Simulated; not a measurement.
# Run report: AlH4F, molecular dynamics (part 1 of 5)

System: AlH4F.
Method: RKS B3LYP/def2-TZVP.

It belongs to a series of runs on one base structure; here: dynamics from the highest image of the converged band. Figures and captions count atoms from 1; the log counts them from 0 in places.

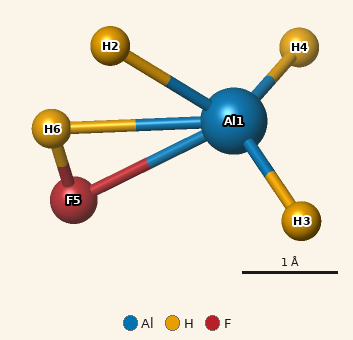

Fig. 1: The structure as given in the input (ball-and-stick view, seen at a tilt; atoms are numbered from 1 in the order of the input). Sticks mark near contacts.

The input:
```yaml
crystal:
  periodic: [false, false, false]
  atoms:
    - { symbol: Al, position_ang: [0.008531, -0.095773, 0.011764] }
    - { symbol: H, position_ang: [0.015706, 0.083702, 1.678968] }
    - { symbol: H, position_ang: [1.392902, 0.158637, -0.68693] }
    - { symbol: H, position_ang: [-1.395198, 0.094393, -0.668358] }
    - { symbol: F, position_ang: [0.05654, -1.92647, 0.833031] }
    - { symbol: H, position_ang: [0.049319, -1.212988, 1.573526] }
basis:
  gaussian: { orbitals: def2-TZVP }
hamiltonian:
  xc: b3lyp
md:
  timestep: 0.5
  n_steps: 200
  ensemble: nve
  temperature: 300.0
  initial_velocities: maxwell_boltzmann
  seed: 4936
```

Hardware: 2 threads of Arm Neoverse V1, 24 GiB of memory available, shared host.

Run as:
```bash
dft run input.yaml --threads 2 --pin off --max-ram 3072MiB --backend cpu --events-out ev --progress --plain --runs-dir out
```

Log:
```
Engine: dft, aarch64-unknown-linux-gnu
Functional definition: B3LYP
  parameter a0 = 0.2
  parameter ax = 0.72
  parameter ac = 0.81
  exchange = (1 - a0 - ax)*slater_x + ax*b88_x + a0*exact_x
  correlation = (1 - ac)*vwn_rpa_c + ac*lyp_c
591 factors; their error is unknown
mean field evaluation 1: about -9379.3773 eV, gradient 2.9e1 eV
mean field evaluation 2: about -9378.0687 eV, gradient 4.5e1 eV
mean field evaluation 4: about -9380.7456 eV, gradient 3.9e-1 eV
mean field evaluation 8: about -9380.7619 eV, gradient 2.3e-3 eV
mean field -9380.76194180 eV, -344.7366428522 hartree, gradient 7.7e-6 eV, S^2 0.000000; 0 other end points of the search recorded, 0 dependent functions left out
the calculation of the forces begins
reference -9380.76217531 eV, -344.7366514335 hartree; 13, 13 occupied and 79, 79 virtual orbitals, 591 factors
md step     0: t =     0.00 fs  T =   300.0 K  F+E_penalty+E_count = -9380.76194180 eV  E_kin = 0.155112 eV  conserved = -9380.60682980 eV  (22 SCF iters)
these checks for a lower state are left out or cut short: starts, cluster_reference, orbital_swaps, neighbouring_geometries, increment
591 factors; their error is unknown
mean field evaluation 16: about -9380.7602 eV, gradient 1.8e-1 eV
mean field -9380.76026584 eV, -344.7365812619 hartree, gradient 8.2e-6 eV, S^2 0.000000; 0 other end points of the search recorded, 0 dependent functions left out
the calculation of the forces begins
reference -9380.76049936 eV, -344.7365898437 hartree; 13, 13 occupied and 79, 79 virtual orbitals, 591 factors
md step     1: t =     0.50 fs  T =   296.8 K  F+E_penalty+E_count = -9380.76026584 eV  E_kin = 0.153447 eV  conserved = -9380.60681931 eV  (28 SCF iters)
[... from here on the SCF iterations and repeated set-up lines of each step are left out, up to the last step ...]
md step     2: t =     1.00 fs  T =   287.7 K  F+E_penalty+E_count = -9380.75556578 eV  E_kin = 0.148775 eV  conserved = -9380.60679124 eV  (28 SCF iters)
md step     3: t =     1.50 fs  T =   273.7 K  F+E_penalty+E_count = -9380.74828617 eV  E_kin = 0.141536 eV  conserved = -9380.60675001 eV  (28 SCF iters)
md step     4: t =     2.00 fs  T =   256.0 K  F+E_penalty+E_count = -9380.73908246 eV  E_kin = 0.132382 eV  conserved = -9380.60670088 eV  (28 SCF iters)
md step     5: t =     2.50 fs  T =   236.1 K  F+E_penalty+E_count = -9380.72873883 eV  E_kin = 0.122090 eV  conserved = -9380.60664910 eV  (28 SCF iters)
md step     6: t =     3.00 fs  T =   215.6 K  F+E_penalty+E_count = -9380.71808459 eV  E_kin = 0.111485 eV  conserved = -9380.60659946 eV  (28 SCF iters)
md step     7: t =     3.50 fs  T =   196.0 K  F+E_penalty+E_count = -9380.70791640 eV  E_kin = 0.101360 eV  conserved = -9380.60655610 eV  (28 SCF iters)
md step     8: t =     4.00 fs  T =   178.7 K  F+E_penalty+E_count = -9380.69893106 eV  E_kin = 0.092409 eV  conserved = -9380.60652230 eV  (28 SCF iters)
md step     9: t =     4.50 fs  T =   164.7 K  F+E_penalty+E_count = -9380.69167171 eV  E_kin = 0.085171 eV  conserved = -9380.60650049 eV  (28 SCF iters)
md step    10: t =     5.00 fs  T =   154.7 K  F+E_penalty+E_count = -9380.68648886 eV  E_kin = 0.079997 eV  conserved = -9380.60649208 eV  (28 SCF iters)
md step    11: t =     5.50 fs  T =   149.0 K  F+E_penalty+E_count = -9380.68351755 eV  E_kin = 0.077020 eV  conserved = -9380.60649747 eV  (28 SCF iters)
md step    12: t =     6.00 fs  T =   147.3 K  F+E_penalty+E_count = -9380.68267138 eV  E_kin = 0.076155 eV  conserved = -9380.60651598 eV  (28 SCF iters)
md step    13: t =     6.50 fs  T =   149.1 K  F+E_penalty+E_count = -9380.68365419 eV  E_kin = 0.077108 eV  conserved = -9380.60654584 eV  (28 SCF iters)
md step    14: t =     7.00 fs  T =   153.6 K  F+E_penalty+E_count = -9380.68599003 eV  E_kin = 0.079406 eV  conserved = -9380.60658410 eV  (28 SCF iters)
md step    15: t =     7.50 fs  T =   159.5 K  F+E_penalty+E_count = -9380.68907134 eV  E_kin = 0.082445 eV  conserved = -9380.60662684 eV  (23 SCF iters)
md step    16: t =     8.00 fs  T =   165.5 K  F+E_penalty+E_count = -9380.69222383 eV  E_kin = 0.085555 eV  conserved = -9380.60666909 eV  (28 SCF iters)
md step    17: t =     8.50 fs  T =   170.4 K  F+E_penalty+E_count = -9380.69478550 eV  E_kin = 0.088080 eV  conserved = -9380.60670537 eV  (28 SCF iters)
md step    18: t =     9.00 fs  T =   173.0 K  F+E_penalty+E_count = -9380.69619350 eV  E_kin = 0.089463 eV  conserved = -9380.60673027 eV  (28 SCF iters)
md step    19: t =     9.50 fs  T =   172.8 K  F+E_penalty+E_count = -9380.69606940 eV  E_kin = 0.089330 eV  conserved = -9380.60673915 eV  (28 SCF iters)
md step    20: t =    10.00 fs  T =   169.4 K  F+E_penalty+E_count = -9380.69429056 eV  E_kin = 0.087561 eV  conserved = -9380.60672909 eV  (28 SCF iters)
md step    21: t =    10.50 fs  T =   163.1 K  F+E_penalty+E_count = -9380.69103228 eV  E_kin = 0.084332 eV  conserved = -9380.60670011 eV  (28 SCF iters)
md step    22: t =    11.00 fs  T =   154.9 K  F+E_penalty+E_count = -9380.68676557 eV  E_kin = 0.080110 eV  conserved = -9380.60665555 eV  (28 SCF iters)
md step    23: t =    11.50 fs  T =   146.2 K  F+E_penalty+E_count = -9380.68220163 eV  E_kin = 0.075599 eV  conserved = -9380.60660227 eV  (28 SCF iters)
md step    24: t =    12.00 fs  T =   138.5 K  F+E_penalty+E_count = -9380.67818293 eV  E_kin = 0.071633 eV  conserved = -9380.60654969 eV  (28 SCF iters)
md step    25: t =    12.50 fs  T =   133.5 K  F+E_penalty+E_count = -9380.67553552 eV  E_kin = 0.069028 eV  conserved = -9380.60650788 eV  (28 SCF iters)
md step    26: t =    13.00 fs  T =   132.3 K  F+E_penalty+E_count = -9380.67491129 eV  E_kin = 0.068426 eV  conserved = -9380.60648569 eV  (28 SCF iters)
md step    27: t =    13.50 fs  T =   135.7 K  F+E_penalty+E_count = -9380.67665437 eV  E_kin = 0.070167 eV  conserved = -9380.60648779 eV  (28 SCF iters)
md step    28: t =    14.00 fs  T =   143.5 K  F+E_penalty+E_count = -9380.68072723 eV  E_kin = 0.074213 eV  conserved = -9380.60651395 eV  (28 SCF iters)
md step    29: t =    14.50 fs  T =   155.0 K  F+E_penalty+E_count = -9380.68671375 eV  E_kin = 0.080155 eV  conserved = -9380.60655899 eV  (28 SCF iters)
md step    30: t =    15.00 fs  T =   168.8 K  F+E_penalty+E_count = -9380.69389850 eV  E_kin = 0.087284 eV  conserved = -9380.60661425 eV  (28 SCF iters)
md step    31: t =    15.50 fs  T =   183.2 K  F+E_penalty+E_count = -9380.70140053 eV  E_kin = 0.094731 eV  conserved = -9380.60666976 eV  (28 SCF iters)
md step    32: t =    16.00 fs  T =   196.5 K  F+E_penalty+E_count = -9380.70832806 eV  E_kin = 0.101612 eV  conserved = -9380.60671653 eV  (23 SCF iters)
md step    33: t =    16.50 fs  T =   207.3 K  F+E_penalty+E_count = -9380.71391994 eV  E_kin = 0.107172 eV  conserved = -9380.60674814 eV  (28 SCF iters)
md step    34: t =    17.00 fs  T =   214.5 K  F+E_penalty+E_count = -9380.71764859 eV  E_kin = 0.110887 eV  conserved = -9380.60676149 eV  (28 SCF iters)
md step    35: t =    17.50 fs  T =   217.6 K  F+E_penalty+E_count = -9380.71927218 eV  E_kin = 0.112515 eV  conserved = -9380.60675671 eV  (27 SCF iters)
md step    36: t =    18.00 fs  T =   216.8 K  F+E_penalty+E_count = -9380.71883664 eV  E_kin = 0.112100 eV  conserved = -9380.60673647 eV  (27 SCF iters)
md step    37: t =    18.50 fs  T =   212.6 K  F+E_penalty+E_count = -9380.71663694 eV  E_kin = 0.109932 eV  conserved = -9380.60670497 eV  (27 SCF iters)
md step    38: t =    19.00 fs  T =   205.9 K  F+E_penalty+E_count = -9380.71315167 eV  E_kin = 0.106484 eV  conserved = -9380.60666730 eV  (27 SCF iters)
md step    39: t =    19.50 fs  T =   197.9 K  F+E_penalty+E_count = -9380.70896463 eV  E_kin = 0.102336 eV  conserved = -9380.60662836 eV  (27 SCF iters)
md step    40: t =    20.00 fs  T =   189.7 K  F+E_penalty+E_count = -9380.70468671 eV  E_kin = 0.098094 eV  conserved = -9380.60659240 eV  (27 SCF iters)
md step    41: t =    20.50 fs  T =   182.4 K  F+E_penalty+E_count = -9380.70088741 eV  E_kin = 0.094325 eV  conserved = -9380.60656270 eV  (27 SCF iters)
md step    42: t =    21.00 fs  T =   177.0 K  F+E_penalty+E_count = -9380.69804141 eV  E_kin = 0.091500 eV  conserved = -9380.60654133 eV  (27 SCF iters)
md step    43: t =    21.50 fs  T =   174.0 K  F+E_penalty+E_count = -9380.69649284 eV  E_kin = 0.089963 eV  conserved = -9380.60652946 eV  (27 SCF iters)
md step    44: t =    22.00 fs  T =   173.9 K  F+E_penalty+E_count = -9380.69643513 eV  E_kin = 0.089908 eV  conserved = -9380.60652750 eV  (27 SCF iters)
md step    45: t =    22.50 fs  T =   176.7 K  F+E_penalty+E_count = -9380.69790355 eV  E_kin = 0.091368 eV  conserved = -9380.60653529 eV  (27 SCF iters)
md step    46: t =    23.00 fs  T =   182.2 K  F+E_penalty+E_count = -9380.70077713 eV  E_kin = 0.094225 eV  conserved = -9380.60655225 eV  (27 SCF iters)
md step    47: t =    23.50 fs  T =   189.9 K  F+E_penalty+E_count = -9380.70478796 eV  E_kin = 0.098211 eV  conserved = -9380.60657739 eV  (27 SCF iters)
md step    48: t =    24.00 fs  T =   199.1 K  F+E_penalty+E_count = -9380.70953851 eV  E_kin = 0.102930 eV  conserved = -9380.60660900 eV  (27 SCF iters)
md step    49: t =    24.50 fs  T =   208.7 K  F+E_penalty+E_count = -9380.71452966 eV  E_kin = 0.107885 eV  conserved = -9380.60664461 eV  (23 SCF iters)
md step    50: t =    25.00 fs  T =   217.6 K  F+E_penalty+E_count = -9380.71920229 eV  E_kin = 0.112522 eV  conserved = -9380.60668064 eV  (26 SCF iters)
md step    51: t =    25.50 fs  T =   224.9 K  F+E_penalty+E_count = -9380.72299450 eV  E_kin = 0.116282 eV  conserved = -9380.60671273 eV  (26 SCF iters)
md step    52: t =    26.00 fs  T =   229.5 K  F+E_penalty+E_count = -9380.72541173 eV  E_kin = 0.118676 eV  conserved = -9380.60673599 eV  (26 SCF iters)
md step    53: t =    26.50 fs  T =   230.8 K  F+E_penalty+E_count = -9380.72610304 eV  E_kin = 0.119357 eV  conserved = -9380.60674592 eV  (26 SCF iters)
md step    54: t =    27.00 fs  T =   228.6 K  F+E_penalty+E_count = -9380.72493049 eV  E_kin = 0.118191 eV  conserved = -9380.60673946 eV  (26 SCF iters)
md step    55: t =    27.50 fs  T =   223.0 K  F+E_penalty+E_count = -9380.72201594 eV  E_kin = 0.115300 eV  conserved = -9380.60671582 eV  (26 SCF iters)
md step    56: t =    28.00 fs  T =   214.8 K  F+E_penalty+E_count = -9380.71775002 eV  E_kin = 0.111073 eV  conserved = -9380.60667735 eV  (26 SCF iters)
md step    57: t =    28.50 fs  T =   205.3 K  F+E_penalty+E_count = -9380.71275290 eV  E_kin = 0.106123 eV  conserved = -9380.60662948 eV  (26 SCF iters)
md step    58: t =    29.00 fs  T =   195.7 K  F+E_penalty+E_count = -9380.70778736 eV  E_kin = 0.101207 eV  conserved = -9380.60658002 eV  (26 SCF iters)
md step    59: t =    29.50 fs  T =   187.8 K  F+E_penalty+E_count = -9380.70363605 eV  E_kin = 0.097098 eV  conserved = -9380.60653757 eV  (26 SCF iters)
md step    60: t =    30.00 fs  T =   182.7 K  F+E_penalty+E_count = -9380.70096703 eV  E_kin = 0.094457 eV  conserved = -9380.60650986 eV  (26 SCF iters)
md step    61: t =    30.50 fs  T =   181.3 K  F+E_penalty+E_count = -9380.70021591 eV  E_kin = 0.093714 eV  conserved = -9380.60650161 eV  (26 SCF iters)
md step    62: t =    31.00 fs  T =   183.7 K  F+E_penalty+E_count = -9380.70151238 eV  E_kin = 0.094999 eV  conserved = -9380.60651368 eV  (26 SCF iters)
md step    63: t =    31.50 fs  T =   189.8 K  F+E_penalty+E_count = -9380.70466633 eV  E_kin = 0.098123 eV  conserved = -9380.60654296 eV  (26 SCF iters)
md step    64: t =    32.00 fs  T =   198.5 K  F+E_penalty+E_count = -9380.70921515 eV  E_kin = 0.102632 eV  conserved = -9380.60658337 eV  (26 SCF iters)
md step    65: t =    32.50 fs  T =   208.7 K  F+E_penalty+E_count = -9380.71451767 eV  E_kin = 0.107890 eV  conserved = -9380.60662729 eV  (26 SCF iters)
md step    66: t =    33.00 fs  T =   218.9 K  F+E_penalty+E_count = -9380.71987180 eV  E_kin = 0.113204 eV  conserved = -9380.60666730 eV  (26 SCF iters)
md step    67: t =    33.50 fs  T =   228.1 K  F+E_penalty+E_count = -9380.72463040 eV  E_kin = 0.117933 eV  conserved = -9380.60669754 eV  (23 SCF iters)
md step    68: t =    34.00 fs  T =   235.1 K  F+E_penalty+E_count = -9380.72829480 eV  E_kin = 0.121580 eV  conserved = -9380.60671434 eV  (26 SCF iters)
md step    69: t =    34.50 fs  T =   239.6 K  F+E_penalty+E_count = -9380.73057470 eV  E_kin = 0.123858 eV  conserved = -9380.60671643 eV  (26 SCF iters)
md step    70: t =    35.00 fs  T =   241.2 K  F+E_penalty+E_count = -9380.73141087 eV  E_kin = 0.124706 eV  conserved = -9380.60670477 eV  (26 SCF iters)
md step    71: t =    35.50 fs  T =   240.4 K  F+E_penalty+E_count = -9380.73096338 eV  E_kin = 0.124281 eV  conserved = -9380.60668195 eV  (26 SCF iters)
md step    72: t =    36.00 fs  T =   237.7 K  F+E_penalty+E_count = -9380.72957199 eV  E_kin = 0.122920 eV  conserved = -9380.60665192 eV  (26 SCF iters)
md step    73: t =    36.50 fs  T =   234.2 K  F+E_penalty+E_count = -9380.72769607 eV  E_kin = 0.121077 eV  conserved = -9380.60661911 eV  (26 SCF iters)
md step    74: t =    37.00 fs  T =   230.7 K  F+E_penalty+E_count = -9380.72584433 eV  E_kin = 0.119256 eV  conserved = -9380.60658797 eV  (26 SCF iters)
md step    75: t =    37.50 fs  T =   228.1 K  F+E_penalty+E_count = -9380.72450422 eV  E_kin = 0.117942 eV  conserved = -9380.60656226 eV  (26 SCF iters)
md step    76: t =    38.00 fs  T =   227.3 K  F+E_penalty+E_count = -9380.72408143 eV  E_kin = 0.117537 eV  conserved = -9380.60654454 eV  (26 SCF iters)
md step    77: t =    38.50 fs  T =   228.8 K  F+E_penalty+E_count = -9380.72485770 eV  E_kin = 0.118322 eV  conserved = -9380.60653610 eV  (26 SCF iters)
md step    78: t =    39.00 fs  T =   232.9 K  F+E_penalty+E_count = -9380.72696942 eV  E_kin = 0.120433 eV  conserved = -9380.60653692 eV  (26 SCF iters)
md step    79: t =    39.50 fs  T =   239.6 K  F+E_penalty+E_count = -9380.73040586 eV  E_kin = 0.123859 eV  conserved = -9380.60654639 eV  (26 SCF iters)
md step    80: t =    40.00 fs  T =   248.4 K  F+E_penalty+E_count = -9380.73501912 eV  E_kin = 0.128456 eV  conserved = -9380.60656329 eV  (26 SCF iters)
md step    81: t =    40.50 fs  T =   259.1 K  F+E_penalty+E_count = -9380.74054105 eV  E_kin = 0.133955 eV  conserved = -9380.60658654 eV  (26 SCF iters)
md step    82: t =    41.00 fs  T =   270.7 K  F+E_penalty+E_count = -9380.74660131 eV  E_kin = 0.139986 eV  conserved = -9380.60661489 eV  (26 SCF iters)
md step    83: t =    41.50 fs  T =   282.6 K  F+E_penalty+E_count = -9380.75274817 eV  E_kin = 0.146101 eV  conserved = -9380.60664674 eV  (26 SCF iters)
md step    84: t =    42.00 fs  T =   293.6 K  F+E_penalty+E_count = -9380.75847565 eV  E_kin = 0.151796 eV  conserved = -9380.60667969 eV  (26 SCF iters)
md step    85: t =    42.50 fs  T =   302.8 K  F+E_penalty+E_count = -9380.76326232 eV  E_kin = 0.156552 eV  conserved = -9380.60671047 eV  (23 SCF iters)
md step    86: t =    43.00 fs  T =   309.2 K  F+E_penalty+E_count = -9380.76662402 eV  E_kin = 0.159889 eV  conserved = -9380.60673510 eV  (26 SCF iters)
md step    87: t =    43.50 fs  T =   312.2 K  F+E_penalty+E_count = -9380.76817743 eV  E_kin = 0.161428 eV  conserved = -9380.60674931 eV  (26 SCF iters)
md step    88: t =    44.00 fs  T =   311.3 K  F+E_penalty+E_count = -9380.76770592 eV  E_kin = 0.160956 eV  conserved = -9380.60674967 eV  (26 SCF iters)
md step    89: t =    44.50 fs  T =   306.5 K  F+E_penalty+E_count = -9380.76521244 eV  E_kin = 0.158478 eV  conserved = -9380.60673451 eV  (26 SCF iters)
md step    90: t =    45.00 fs  T =   298.3 K  F+E_penalty+E_count = -9380.76094410 eV  E_kin = 0.154239 eV  conserved = -9380.60670475 eV  (26 SCF iters)
md step    91: t =    45.50 fs  T =   287.6 K  F+E_penalty+E_count = -9380.75537577 eV  E_kin = 0.148712 eV  conserved = -9380.60666423 eV  (26 SCF iters)
md step    92: t =    46.00 fs  T =   275.7 K  F+E_penalty+E_count = -9380.74914851 eV  E_kin = 0.142529 eV  conserved = -9380.60661923 eV  (26 SCF iters)
md step    93: t =    46.50 fs  T =   263.8 K  F+E_penalty+E_count = -9380.74297048 eV  E_kin = 0.136393 eV  conserved = -9380.60657740 eV  (26 SCF iters)
md step    94: t =    47.00 fs  T =   253.3 K  F+E_penalty+E_count = -9380.73749783 eV  E_kin = 0.130952 eV  conserved = -9380.60654611 eV  (26 SCF iters)
md step    95: t =    47.50 fs  T =   245.0 K  F+E_penalty+E_count = -9380.73322083 eV  E_kin = 0.126690 eV  conserved = -9380.60653080 eV  (26 SCF iters)
md step    96: t =    48.00 fs  T =   239.5 K  F+E_penalty+E_count = -9380.73037976 eV  E_kin = 0.123846 eV  conserved = -9380.60653384 eV  (26 SCF iters)
md step    97: t =    48.50 fs  T =   236.7 K  F+E_penalty+E_count = -9380.72892882 eV  E_kin = 0.122375 eV  conserved = -9380.60655388 eV  (26 SCF iters)
md step    98: t =    49.00 fs  T =   235.9 K  F+E_penalty+E_count = -9380.72855507 eV  E_kin = 0.121968 eV  conserved = -9380.60658658 eV  (26 SCF iters)
md step    99: t =    49.50 fs  T =   236.2 K  F+E_penalty+E_count = -9380.72874556 eV  E_kin = 0.122120 eV  conserved = -9380.60662541 eV  (26 SCF iters)
md step   100: t =    50.00 fs  T =   236.4 K  F+E_penalty+E_count = -9380.72888693 eV  E_kin = 0.122224 eV  conserved = -9380.60666325 eV  (26 SCF iters)
md step   101: t =    50.50 fs  T =   235.3 K  F+E_penalty+E_count = -9380.72837564 eV  E_kin = 0.121682 eV  conserved = -9380.60669369 eV  (26 SCF iters)
md step   102: t =    51.00 fs  T =   232.1 K  F+E_penalty+E_count = -9380.72671829 eV  E_kin = 0.120006 eV  conserved = -9380.60671207 eV  (26 SCF iters)
md step   103: t =    51.50 fs  T =   226.1 K  F+E_penalty+E_count = -9380.72360671 eV  E_kin = 0.116891 eV  conserved = -9380.60671590 eV  (23 SCF iters)
md step   104: t =    52.00 fs  T =   217.1 K  F+E_penalty+E_count = -9380.71895906 eV  E_kin = 0.112254 eV  conserved = -9380.60670508 eV  (26 SCF iters)
md step   105: t =    52.50 fs  T =   205.5 K  F+E_penalty+E_count = -9380.71292429 eV  E_kin = 0.106243 eV  conserved = -9380.60668167 eV  (26 SCF iters)
md step   106: t =    53.00 fs  T =   191.9 K  F+E_penalty+E_count = -9380.70585247 eV  E_kin = 0.099203 eV  conserved = -9380.60664935 eV  (26 SCF iters)
md step   107: t =    53.50 fs  T =   177.2 K  F+E_penalty+E_count = -9380.69823806 eV  E_kin = 0.091625 eV  conserved = -9380.60661294 eV  (26 SCF iters)
md step   108: t =    54.00 fs  T =   162.6 K  F+E_penalty+E_count = -9380.69064610 eV  E_kin = 0.084069 eV  conserved = -9380.60657728 eV  (26 SCF iters)
md step   109: t =    54.50 fs  T =   149.1 K  F+E_penalty+E_count = -9380.68363560 eV  E_kin = 0.077089 eV  conserved = -9380.60654656 eV  (26 SCF iters)
md step   110: t =    55.00 fs  T =   137.6 K  F+E_penalty+E_count = -9380.67769269 eV  E_kin = 0.071169 eV  conserved = -9380.60652366 eV  (26 SCF iters)
md step   111: t =    55.50 fs  T =   129.0 K  F+E_penalty+E_count = -9380.67318403 eV  E_kin = 0.066674 eV  conserved = -9380.60650995 eV  (26 SCF iters)
md step   112: t =    56.00 fs  T =   123.4 K  F+E_penalty+E_count = -9380.67033325 eV  E_kin = 0.063828 eV  conserved = -9380.60650556 eV  (26 SCF iters)
md step   113: t =    56.50 fs  T =   121.3 K  F+E_penalty+E_count = -9380.66921681 eV  E_kin = 0.062707 eV  conserved = -9380.60650996 eV  (26 SCF iters)
md step   114: t =    57.00 fs  T =   122.3 K  F+E_penalty+E_count = -9380.66977120 eV  E_kin = 0.063249 eV  conserved = -9380.60652235 eV  (26 SCF iters)
```

The B3LYP/def2-TZVP dynamics run behind this (6 atoms in its input) took 3.2 min on 2 threads of Arm Neoverse V1. The machine was shared with other jobs. The program was a development build.
